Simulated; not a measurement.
# 1T-SnCl₂ bilayer: electron bands

1T-SnCl₂ bilayer, a = 4.239 Å in the plane. The plot shows bands calculated with the PBE functional (a plane-wave cutoff of 420 eV and 18 × 18 × 1 k-points). Zero is the top of the valence band.

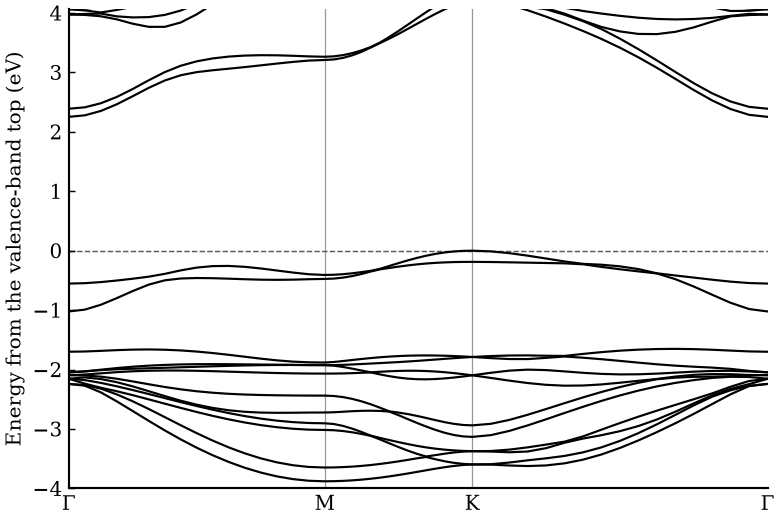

Along this path the valence-band top lies at K and the conduction-band bottom at Γ. The gap between them is 2.25 eV and indirect; the smallest vertical gap is 2.81 eV, at Γ. The uppermost set of filled bands, two in number, spans 1.0 eV on these lines. A gap of 0.6 eV parts them from the next set. PBE as a rule gives too small a gap, so the measured one is probably larger. Spin–orbit coupling is left out.

| point | highest filled (eV) | lowest empty (eV) | difference (eV) |
| --- | --- | --- | --- |
| Γ | −0.55 | 2.25 | 2.81 |
| M | −0.41 | 3.21 | 3.62 |
| K | 0.00 | 4.21 | 4.21 |

Some of these levels lie outside the frame of the plot.

Measured cost: 61 s on 2 threads of Arm Neoverse V1, shared host (SCF, bands and DOS, PBE-D3(BJ), SnCl2, 6 atoms, k-mesh 18×18×1, cutoff 420 eV).
